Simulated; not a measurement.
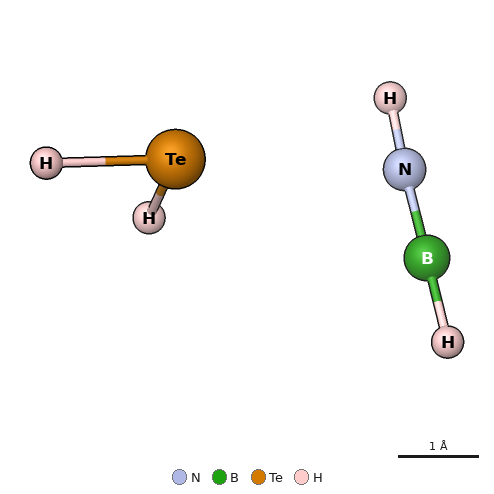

Every bond is drawn as one stick, whatever its order.

Computed geometry: PBE0-D4/def2-TZVP optimisation. No frequency run is at hand to confirm it as a minimum.

Count the atoms of each element.

BH4NTe, 7 atoms: 1 boron, 4 hydrogen, 1 nitrogen and 1 tellurium. Judged by distances it falls into 2 fragments: BH2N, H2Te.

Count the bonded pairs by element.

2 Te–H, 1 B–N, 1 B–H, 1 N–H. Sticks follow a distance rule.

Which point group does it belong to?

C1.

How many atoms are distinct by symmetry?

7: 1 N, 1 B, 1 Te, 1 H, 1 H, 1 H, 1 H.

Time and hardware: the PBE0-D4/def2-TZVP run behind this (7 atoms in its input) took 21 s of wall time on 2 threads of Arm Neoverse V1. The host was shared, so the time is rough. The program was a development build.
